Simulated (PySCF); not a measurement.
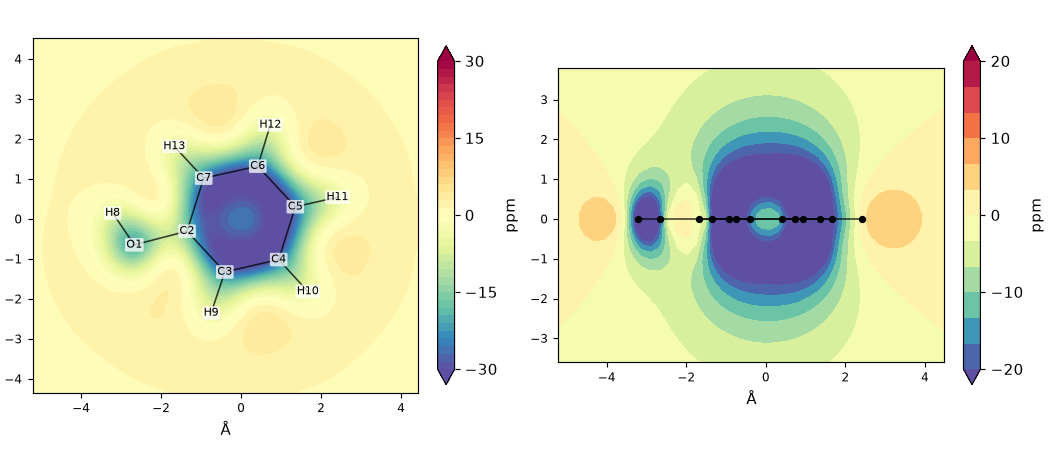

*C$_{6}$H$_{6}$O, SMILES `Oc1ccccc1`. NICSzz (the component normal to the ring) 1.0 Å above the plane of the 6-membered ring C2/C3/C4/C5/C6/C7 (left) and NICSzz (the component normal to the ring) in a plane perpendicular to the same ring (right); GIAO shieldings; atoms are projected onto the map; negative values mean shielding.*

Method: BP86/def2-SVP; geometry: GFN2-xTB; program: PySCF. No frequency check shows the geometry to be a minimum.

Cartesian coordinates (Å):

```
O1      -2.2941   -0.1141    0.0000
C2      -0.9351   -0.0341    0.0000
C3      -0.2060   -1.2193    0.0000
C4       1.1742   -1.1769    0.0000
C5       1.8403    0.0382    0.0000
C6       1.1151    1.2164    0.0000
C7      -0.2681    1.1848    0.0000
H8      -2.6731    0.7731    0.0000
H9      -0.7403   -2.1560    0.0000
H10      1.7345   -2.1000    0.0000
H11      2.9192    0.0662    0.0000
H12      1.6251    2.1686    0.0000
H13     -0.8353    2.1071    0.0000
```

What does the map say about the ring?

It is strongly diatropic (aromatic): NICS(0) = −9.0, NICS(1) = −10.1, NICS(1)zz = −25.8 ppm.

What absolute proton shieldings does the same calculation give?

From 24.5 ppm (H10) to 28.0 ppm (H8).

The PySCF run behind this (13 atoms in its input) took 18 s of wall time on one thread of Intel Xeon 6975P-C (Granite Rapids). The host was shared with other jobs, which can slow a run.
